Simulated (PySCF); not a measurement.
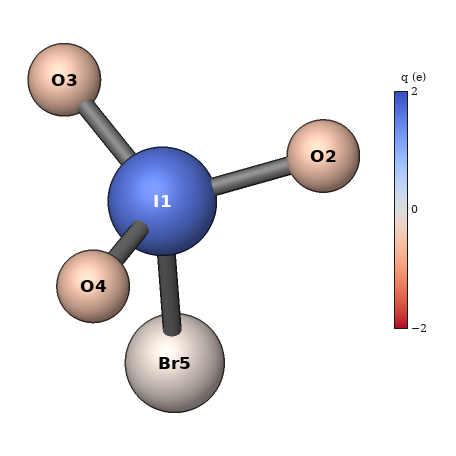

Atoms are coloured by their Mulliken charges. The computed structure is the end point of a PBE0/def2-SVP with core potentials optimisation. Method: RKS-based PBE0, I def2-SVP with ECP28, O def2-SVP, Br def2-SVP; scalar-relativistic core potentials; density fitting (PySCF 2.14.0).

List the Mulliken charges.

| atom | value (e) |
| --- | --- |
| I1 | 1.59 |
| O2 | −0.49 |
| O3 | −0.49 |
| O4 | −0.49 |
| Br5 | −0.14 |

Mulliken values depend strongly on the basis set and can even reverse the polarity of a bond.

Run time: the PySCF run behind this (5 atoms in its input) took 29 s of wall time on 4 threads (processor not recorded).
